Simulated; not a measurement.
**Relaxing random alloy of the hcp Co-W line, x = 0.0312 (64 atoms)**

Aim: bring random alloy of the hcp Co-W line, x = 0.0312 (64 atoms) to a nearby minimum of the energy and see what moves.

Calculated with an electronic-structure code; Kohn-Sham DFT, PBE, PAW (set soft_2), plane waves.

## 1. Set-up

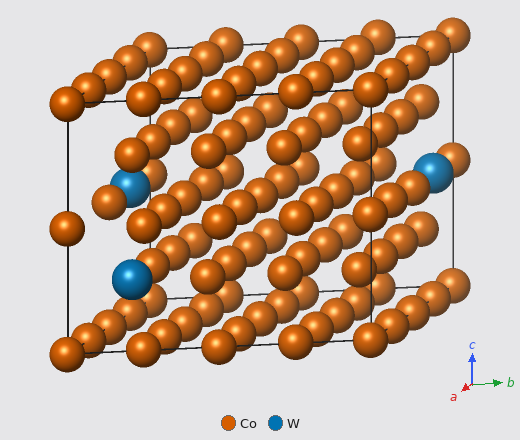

Start, viewed slightly off an axis; cobalt orange, tungsten blue. Some periodic images of atoms are drawn too.

The cell holds 64 atoms: 62 Co and 2 W. Cell: a = 9.996 Å, b = 9.996 Å, c = 8.114 Å, α = 90.0°, β = 90.0°, γ = 120.0°. It derives from Co (hcp Co-W) and W, repeated 4×4×2. Hcp Co-W: 64 atoms, 2 of 64 Co sites given to W at random, cell and internal coordinates interpolated linearly between the end members (Vegard's rule); not relaxed, displaced by a Gaussian of 0.02 Å. Lattice constants are starting values near those of PBE.

Before any run, some limits are plain. The host structure and its lattice constant were typed by rule, without a check against the phase diagram. The levels lack spin–orbit coupling, which is large for the heavy elements here.

## 2. Single point at the start

The forces at the start show how far the geometry lies from a minimum of this functional.

Contents of input.yaml:

```yaml
crystal:
  lattice:
    - [9.99596, 0.0, 0.0]
    - [-4.99798, 8.65676, 0.0]
    - [0.0, 0.0, 8.11394]
  atoms:
    - { symbol: Co, position: [0.00254, 0.99859, 0.9987], spin: 1.7 }
    - { symbol: Co, position: [0.08219, 0.16867, 0.24433], spin: 1.7 }
    - { symbol: Co, position: [0.00261, 0.99824, 0.50079], spin: 1.7 }
    - { symbol: Co, position: [0.08452, 0.17004, 0.74492], spin: 1.7 }
    - { symbol: Co, position: [0.99891, 0.24911, 0.00279], spin: 1.7 }
    - { symbol: Co, position: [0.08093, 0.41627, 0.24784], spin: 1.7 }
    - { symbol: Co, position: [0.00076, 0.25135, 0.49729], spin: 1.7 }
    - { symbol: Co, position: [0.08667, 0.41875, 0.75124], spin: 1.7 }
    - { symbol: Co, position: [0.00101, 0.49842, 0.9997], spin: 1.7 }
    - { symbol: Co, position: [0.08115, 0.66605, 0.25131], spin: 1.7 }
    - { symbol: Co, position: [0.99816, 0.49908, 0.49831], spin: 1.7 }
    - { symbol: Co, position: [0.08087, 0.66512, 0.74997], spin: 1.7 }
    - { symbol: Co, position: [0.99804, 0.75054, 0.00409], spin: 1.7 }
    - { symbol: Co, position: [0.0846, 0.91622, 0.24781], spin: 1.7 }
    - { symbol: Co, position: [0.00046, 0.75391, 0.50013], spin: 1.7 }
    - { symbol: Co, position: [0.08228, 0.91711, 0.75518], spin: 1.7 }
    - { symbol: Co, position: [0.25095, 0.00143, 0.00074], spin: 1.7 }
    - { symbol: Co, position: [0.33131, 0.16403, 0.24914], spin: 1.7 }
    - { symbol: W, position: [0.25026, 0.00136, 0.50207] }
    - { symbol: Co, position: [0.33553, 0.16733, 0.75218], spin: 1.7 }
    - { symbol: Co, position: [0.24994, 0.25289, 0.00126], spin: 1.7 }
    - { symbol: Co, position: [0.3333, 0.4178, 0.24981], spin: 1.7 }
    - { symbol: Co, position: [0.25402, 0.25351, 0.50539], spin: 1.7 }
    - { symbol: Co, position: [0.32887, 0.41333, 0.74876], spin: 1.7 }
    - { symbol: Co, position: [0.25133, 0.50202, 0.00078], spin: 1.7 }
    - { symbol: Co, position: [0.32893, 0.66596, 0.25204], spin: 1.7 }
    - { symbol: Co, position: [0.25134, 0.50176, 0.49945], spin: 1.7 }
    - { symbol: Co, position: [0.33315, 0.6671, 0.75101], spin: 1.7 }
    - { symbol: Co, position: [0.25053, 0.75027, 0.99835], spin: 1.7 }
    - { symbol: Co, position: [0.33423, 0.91695, 0.25278], spin: 1.7 }
    - { symbol: Co, position: [0.25261, 0.75043, 0.49907], spin: 1.7 }
    - { symbol: Co, position: [0.33254, 0.91765, 0.75019], spin: 1.7 }
    - { symbol: Co, position: [0.49936, 0.0001, 0.99847], spin: 1.7 }
    - { symbol: Co, position: [0.58421, 0.16563, 0.25302], spin: 1.7 }
    - { symbol: Co, position: [0.50149, 0.00137, 0.4973], spin: 1.7 }
    - { symbol: Co, position: [0.58453, 0.16838, 0.74765], spin: 1.7 }
    - { symbol: Co, position: [0.49951, 0.25008, 0.99662], spin: 1.7 }
    - { symbol: Co, position: [0.58494, 0.41862, 0.24788], spin: 1.7 }
    - { symbol: Co, position: [0.49919, 0.24697, 0.4999], spin: 1.7 }
    - { symbol: Co, position: [0.5814, 0.41926, 0.75101], spin: 1.7 }
    - { symbol: Co, position: [0.49906, 0.49821, 0.00314], spin: 1.7 }
    - { symbol: Co, position: [0.58512, 0.66237, 0.25305], spin: 1.7 }
    - { symbol: Co, position: [0.50365, 0.50078, 0.49704], spin: 1.7 }
    - { symbol: Co, position: [0.58485, 0.66625, 0.74851], spin: 1.7 }
    - { symbol: Co, position: [0.49817, 0.75127, 0.00195], spin: 1.7 }
    - { symbol: Co, position: [0.58269, 0.91787, 0.24718], spin: 1.7 }
    - { symbol: Co, position: [0.50166, 0.75011, 0.49954], spin: 1.7 }
    - { symbol: Co, position: [0.58413, 0.91867, 0.75185], spin: 1.7 }
    - { symbol: Co, position: [0.75122, 0.00032, 0.00019], spin: 1.7 }
    - { symbol: W, position: [0.83484, 0.1672, 0.25168] }
    - { symbol: Co, position: [0.74657, 0.99437, 0.50256], spin: 1.7 }
    - { symbol: Co, position: [0.83822, 0.16769, 0.74975], spin: 1.7 }
    - { symbol: Co, position: [0.74959, 0.24972, 4.0e-05], spin: 1.7 }
    - { symbol: Co, position: [0.83049, 0.41547, 0.24754], spin: 1.7 }
    - { symbol: Co, position: [0.75016, 0.24931, 0.50122], spin: 1.7 }
    - { symbol: Co, position: [0.83412, 0.41895, 0.75053], spin: 1.7 }
    - { symbol: Co, position: [0.75219, 0.49562, 0.99841], spin: 1.7 }
    - { symbol: Co, position: [0.83806, 0.67251, 0.24939], spin: 1.7 }
    - { symbol: Co, position: [0.74983, 0.49948, 0.50328], spin: 1.7 }
    - { symbol: Co, position: [0.83354, 0.66824, 0.74921], spin: 1.7 }
    - { symbol: Co, position: [0.74782, 0.75072, 0.00124], spin: 1.7 }
    - { symbol: Co, position: [0.83579, 0.91641, 0.24848], spin: 1.7 }
    - { symbol: Co, position: [0.7514, 0.75056, 0.50069], spin: 1.7 }
    - { symbol: Co, position: [0.83453, 0.91935, 0.75091], spin: 1.7 }
magnetization:
  spin_polarized: true
kpoints:
  mp_grid: { grid: [2, 2, 2] }
hamiltonian:
  xc: pbe
scf:
  occupations: { method: fermi_dirac, width: 0.1 }
  lower_state_search: "off"
output:
  forces: true
```

Run with:

```sh
$ dft run input.yaml --threads 6 --pin off --max-ram 76800MiB --backend cuda --events-out ev --progress --plain --runs-dir out
```

Numbers of over 12 decimals in the logs are rounded to 6 here.

What it wrote:

```text
Engine: dft, x86_64-unknown-linux-gnu
Pseudopotentials: kind: paw
Pseudopotential: Co, paw, valence charge 17, recommended cutoff 420 eV (normal), Co.paw
Pseudopotential: W, paw, valence charge 14, recommended cutoff 420 eV (normal), W.paw
[... 5 lines on functional and potentials left out ...]
device memory: the entry about to start is reckoned to put 21.7 GiB on a device that reports 43.0 GiB free
GPU FFT provider: cuFFT
GPU libraries: cuBLAS 13.8.2, cuFFT 12.4.0, cuSOLVER 12.3.4
Crystal: 64 atoms, lattice volume = 702.121 Å³
Basis set: ecut = 420 eV, 13719 PW (Γ), exchange–correlation on 144×144×120 points (8 copies of the dense FFT grid, shifted against one another)
Bands: 713, of which v1, the nominal top of the filled ones, is band 541 counted from 1 (540 counted from 0)
Symmetry: 1 space group operations
Space group: P1 (ITA 1), of the structure as read, at distance tolerance 8.9e-5 Å
Magnetic group: BNS 1.1 (UNI 1), of the structure as read, at distance tolerance 8.9e-5 Å
k-points: 8
[... 5 lines on functional and potentials left out ...]
Initial density: superposition of atomic densities (chi_scale 0.1, normalization cell, long waves kept (reshape's long-wave potential 0.14 eV rms))
Starting moments: Σ|m| = 105.4 μB on 62 of 64 sites
Initial wavefunctions: pseudopotential atomic-orbital guess
GPU buffer pool allocated for 311040 grid points (all kernels)
GPU transforms: local potential and band sums: pruned to the plane-wave sphere, on 72×72×60
Functional: x = pbe(κ = 0.804, μ = 0.219515), c = pbe(β = 0.066725)
SCF iter   1: F=—  HF=-338600.269506 eV  |F-HF|=—  |Δ(HF+E_count)|=         —  Δρ=7.18e-2 (↑4.07e-2 ↓7.18e-2)  dr2=2.43e2  dr2_m=5.26e0  M=90.574 μB ∫|m|=93.800 μB  β_m=0.30  ethr=3.10e-3  ⟨swp⟩=4.0  Hψ=33659  notcnv=0  defer=755
preconditioner: auto → Kerker (q_TF=auto, 2.932 Å⁻¹)  [metal: Δε(μ)=0.002 eV  Ē_g=8.846 eV  σ=0.100 eV  W_gap=0.01  n_scr=282 (ndim 8)  ℏωp=33.8 eV  f_vac=0.000  D(μ)=66.67/eV (n_scr^D=898)]
spin=Collinear: Kerker preconditioning applied to the charge; magnetization (m = ρ↑ − ρ↓) channel mixes plain (no charge-response kernel on spin).
SCF iter   2: F=—  HF=-338598.185601 eV  |F-HF|=—  |Δ(HF+E_count)|=    2.08e0  Δρ=1.15e-1 (↑4.51e-2 ↓1.15e-1)  dr2=1.65e2  dr2_m=1.10e1  M=88.618 μB ∫|m|=93.652 μB  β_m=0.30  ethr=3.10e-3  ⟨swp⟩=2.8  Hψ=20922  notcnv=0  defer=1531
SCF iter   3: F=—  HF=-338593.815053 eV  |F-HF|=—  |Δ(HF+E_count)|=    4.37e0  Δρ=5.94e-2 (↑2.97e-2 ↓5.94e-2)  dr2=1.23e2  dr2_m=2.86e0  M=89.983 μB ∫|m|=96.176 μB  β_m=0.30  ethr=3.10e-3  ⟨swp⟩=2.9  Hψ=15359  notcnv=0  defer=1531
SCF iter   4: F=—  HF=-338589.688038 eV  |F-HF|=—  |Δ(HF+E_count)|=    4.13e0  Δρ=2.44e-2 (↑1.86e-2 ↓2.44e-2)  dr2=4.32e0  dr2_m=2.26e0  M=91.386 μB ∫|m|=98.727 μB  β_m=0.30  ethr=3.10e-3  ⟨swp⟩=2.9  Hψ=21869  notcnv=0  defer=1522
SCF iter   5: F=—  HF=-338589.995057 eV  |F-HF|=—  |Δ(HF+E_count)|=   3.07e-1  Δρ=2.09e-2 (↑1.53e-2 ↓2.09e-2)  dr2=2.58e0  dr2_m=1.55e0  M=91.322 μB ∫|m|=99.558 μB  β_m=0.30  ethr=3.99e-4  ⟨swp⟩=2.2  Hψ=13580  notcnv=0  defer=1507
SCF iter   6: F=—  HF=-338590.265886 eV  |F-HF|=—  |Δ(HF+E_count)|=   2.71e-1  Δρ=1.41e-2 (↑1.24e-2 ↓1.41e-2)  dr2=6.77e-1  dr2_m=1.04e0  M=91.233 μB ∫|m|=100.216 μB  β_m=0.30  ethr=2.38e-4  ⟨swp⟩=2.1  Hψ=17034  notcnv=0  defer=1507
SCF iter   7: F=—  HF=-338590.469551 eV  |F-HF|=—  |Δ(HF+E_count)|=   2.04e-1  Δρ=1.28e-2 (↑1.15e-2 ↓1.28e-2)  dr2=7.69e-1  dr2_m=8.38e-1  M=91.614 μB ∫|m|=101.073 μB  β_m=0.30  ethr=6.25e-5  ⟨swp⟩=2.2  Hψ=16422  notcnv=0  defer=1500
SCF iter   8: F=—  HF=-338590.538216 eV  |F-HF|=—  |Δ(HF+E_count)|=   6.87e-2  Δρ=9.77e-3 (↑9.51e-3 ↓9.77e-3)  dr2=3.11e-1  dr2_m=5.69e-1  M=91.686 μB ∫|m|=101.607 μB  β_m=0.30  ethr=6.25e-5  ⟨swp⟩=1.4  Hψ=11748  notcnv=0  defer=1486
SCF iter   9: F=—  HF=-338590.576247 eV  |F-HF|=—  |Δ(HF+E_count)|=   3.80e-2  Δρ=7.78e-3 (↑7.78e-3 ↓6.86e-3)  dr2=4.46e-2  dr2_m=3.38e-1  M=91.605 μB ∫|m|=101.922 μB  β_m=0.30  ethr=2.88e-5  ⟨swp⟩=2.1  Hψ=19226  notcnv=0  defer=1478
SCF iter  10: F=—  HF=-338590.625612 eV  |F-HF|=—  |Δ(HF+E_count)|=   4.94e-2  Δρ=6.44e-3 (↑6.22e-3 ↓6.44e-3)  dr2=2.46e-2  dr2_m=2.54e-1  M=91.708 μB ∫|m|=102.311 μB  β_m=0.30  ethr=4.12e-6  ⟨swp⟩=2.0  Hψ=15987  notcnv=0  defer=1478
[...]
spin-set hold released at iteration 10 (site moments contracting): the magnetisation degrees of freedom join the quasi-Newton model from the next iteration; the mixer history was flushed
[...]
SCF iter  20: F=—  HF=-338590.699908 eV  |F-HF|=—  |Δ(HF+E_count)|=   2.25e-2  Δρ=1.29e-4 (↑4.35e-5 ↓1.29e-4)  dr2=2.11e-4  dr2_m=1.54e-5  M=92.187 μB ∫|m|=103.999 μB  β_m=0.33  ethr=1.16e-8  ⟨swp⟩=1.2  Hψ=11684  notcnv=0  defer=1480
SCF iter  21: F=—  HF=-338590.699904 eV  |F-HF|=—  |Δ(HF+E_count)|=   3.93e-6  Δρ=7.64e-5 (↑3.98e-5 ↓7.64e-5)  dr2=8.46e-5  dr2_m=4.87e-6  M=92.187 μB ∫|m|=103.998 μB  β_m=0.27  ethr=1.16e-8  ⟨swp⟩=1.2  Hψ=9953  notcnv=0  defer=1480
SCF iter  22: F=—  HF=-338590.699937 eV  |F-HF|=—  |Δ(HF+E_count)|=   3.36e-5  Δρ=3.18e-5 (↑1.66e-5 ↓3.18e-5)  dr2=8.73e-6  dr2_m=2.05e-6  M=92.188 μB ∫|m|=103.999 μB  β_m=0.28  ethr=7.82e-9  ⟨swp⟩=1.0  Hψ=9928  notcnv=0  defer=1480
SCF iter  23: F=—  HF=-338590.699937 eV  |F-HF|=—  |Δ(HF+E_count)|=   3.99e-7  Δρ=2.24e-5 (↑9.85e-6 ↓2.24e-5)  dr2=4.12e-6  dr2_m=7.40e-7  M=92.188 μB ∫|m|=104.000 μB  β_m=0.28  ethr=8.07e-10  ⟨swp⟩=1.0  Hψ=9928  notcnv=0  defer=1480
SCF iter  24: F=—  HF=-338590.699937 eV  |F-HF|=—  |Δ(HF+E_count)|=   2.26e-7  Δρ=2.13e-5 (↑6.90e-6 ↓2.13e-5)  dr2=3.62e-6  dr2_m=7.29e-7  M=92.188 μB ∫|m|=104.000 μB  β_m=0.29  ethr=3.81e-10  ⟨swp⟩=2.2  Hψ=12436  notcnv=0  defer=1480
SCF iter  25: F=—  HF=-338590.699937 eV  |F-HF|=—  |Δ(HF+E_count)|=   1.40e-7  Δρ=1.58e-5 (↑4.46e-6 ↓1.58e-5)  dr2=1.59e-6  dr2_m=4.34e-7  M=92.188 μB ∫|m|=104.001 μB  β_m=0.57  ethr=3.34e-10  ⟨swp⟩=1.0  Hψ=9928  notcnv=0  defer=1480
SCF iter  26: F=—  HF=-338590.699938 eV  |F-HF|=—  |Δ(HF+E_count)|=   8.03e-7  Δρ=3.72e-5 (↑1.25e-5 ↓3.72e-5)  dr2=1.80e-5  dr2_m=1.06e-6  M=92.189 μB ∫|m|=104.003 μB  β_m=0.38  ethr=1.47e-10  ⟨swp⟩=2.0  Hψ=15284  notcnv=0  defer=1480  recentre
SCF iter  27: F=—  HF=-338590.699937 eV  |F-HF|=—  |Δ(HF+E_count)|=   5.87e-7  Δρ=4.79e-6 (↑2.14e-6 ↓4.79e-6)  dr2=1.83e-7  dr2_m=4.28e-8  M=92.189 μB ∫|m|=104.003 μB  β_m=0.44  ethr=1.47e-10  ⟨swp⟩=2.0  Hψ=14022  notcnv=0  defer=1480
SCF iter  28: F=—  HF=-338590.699937 eV  |F-HF|=—  |Δ(HF+E_count)|=   3.69e-8  Δρ=9.40e-6 (↑3.77e-6 ↓9.40e-6)  dr2=1.05e-6  dr2_m=6.90e-8  M=92.189 μB ∫|m|=104.004 μB  β_m=0.31  ethr=9.24e-12  ⟨swp⟩=3.0  Hψ=27245  notcnv=0  recentre
SCF iter  29: F=-338590.699937 eV  HF=-338590.699937 eV  |F-HF|=6.92e-8  |Δ(HF+E_count)|=   4.41e-8  Δρ=2.82e-6 (↑1.51e-6 ↓2.82e-6)  dr2=8.65e-8  dr2_m=1.18e-8  M=92.189 μB ∫|m|=104.004 μB  ethr=9.24e-12  ⟨swp⟩=2.0  Hψ=29851  notcnv=0
SCF 1 converged in 29 iterations: F = -338590.699937 eV  dr2 = 8.65e-8
  greatest PAW one-centre occupation: 1.001 electrons in one spin orbital (limit 2), on the Co atom at site 43 (counted from 0), in its partial waves of l = 1
SCF converged after 29 iterations
Magnetization: 92.1887 μB (587.0944 up, 494.9056 down)
Absolute magnetization: 104.0359 μB (∫|ρ↑−ρ↓|, with the PAW one-centre terms)
Spin contamination: 1.9280 ħ² per cell (⟨S²⟩ above its minimum at these occupations)
Per-site moments (μB) at R_I (Å): [(1.665497, 0.997883), (1.409613, 0.997694), (1.402619, 1.003054), (1.672956, 1.004546), (1.399333, 0.997694), [...]
Free energy (F): -338590.699937 eV
Harris-Foulkes:  -338590.699937 eV  (|F-HF|=6.92e-8)
Internal energy: -338588.654672 eV  (E = F + TS)
E sigma→0 (E₀):  -338589.677305 eV
Entropy (-TS):   -2.045265 eV (-31.957 meV/atom)
Fermi energy:    18.939769 eV
--- Per-component energies (eV) ---
  E_band       = -15138.306077
  E_kinetic    = 29045.739245
  E_local      = -177686.741175  (includes V_loc(G=0)·N_el)
  E_nonlocal   = 28152.495239
  E_hartree    = 74548.698900
  E_xc         = -10397.660923
  E_vxc        = -13206.603248  (∫ρ·V_xc dr)
  E_paw        = -111063.624499  (= ΣΔE_a)
  E_vpaw       = -30540.594787  (= ΣTr[D̂ρ^β])
  E_aug_tail   = 0.004654  (compensation charges beyond the density's cutoff)
  E_ewald      = -171187.566113
  E_smearing   = -2.045265  (= −TS)
  E_closure    = -0.000000  (closes the sum)
  Σ components = -338590.699937   (vs F -338590.699937, Δ=0.00e0)
--- Forces (eV/Å), atoms counted from 1 ---
  atom   1  Co    -0.37539889     0.29800901     0.11053700
  atom   2  Co     1.04985593    -0.26668752     0.51738008
  atom   3  Co    -0.99367849     0.42049202    -0.14206097
  atom   4  Co     0.15031858    -0.37066748     0.27606981
  atom   5  Co     0.40036673     0.29117943    -0.75981371
  atom   6  Co     0.43598663     0.69537931     0.14032125
  atom   7  Co     0.43107408     0.12404028     0.57809849
  atom   8  Co    -0.28778822    -0.03617348    -0.11440520
  atom   9  Co    -0.09115287     0.07899424     0.04615506
  atom  10  Co     0.14123852     0.09236693     0.00322926
  atom  11  Co     0.13324674     0.03984310     0.04881154
  atom  12  Co     0.10044822     0.28378465    -0.07190237
  atom  13  Co     0.24286299    -0.21393998    -0.33111779
  atom  14  Co    -0.34492955     0.03350397    -0.24670178
[...]
atom  63  Co    -0.01144723     0.00026974    -0.01448858
  atom  64  Co     0.09664685    -0.16940867    -0.03373292
  max |Σ_I F_I| component: 9.46e-6 eV/Å
```

The job ended after 15 s (1 × NVIDIA H100 80GB HBM3 with 6 threads of AMD EPYC 7R13 (Zen 3), shared host; peak memory 1.6 GiB; 52 s of CPU time).

The column dr2 measures how far the density is from self-consistency, as an energy; F and HF (Harris–Foulkes) agree once it is small.

That memory is the host's; the program planned up to 21.7 GiB on the GPU.

Read from the output:

```
free energy            : -338590.6999 eV
free energy per atom   : -5290.4797 eV/atom
SCF cycles             : 29
r.m.s. force component : 0.2942 eV/Å
longest force          : 1.2 eV/Å
Fermi energy           : 18.94 eV
total moment           : 92.19 μB
absolute moment        : 104 μB
```

The r.m.s. force component of 0.29 eV/Å sets the starting point.

Length of the force by element:

| element | coordination | atoms | mean length of the force (eV/Å) | spread | least | most |
| --- | --- | --- | --- | --- | --- | --- |
| Co | all | 62 | 0.438 | 0.271 | 0.0185 | 1.20 |
| W | all | 2 | 0.296 | 0.114 | 0.181 | 0.41 |

(Continued in part 2 of 4.)

[Logs are printed without paths, hosts, clocks, repeated set-up lines and the standing remarks that a program may print on its own settings, such as how far it seeks lower states.]

[Hosts, paths, dates, database ids (printed as entryN), source tags and the programs' standing remarks are cut or masked in the printed files.]
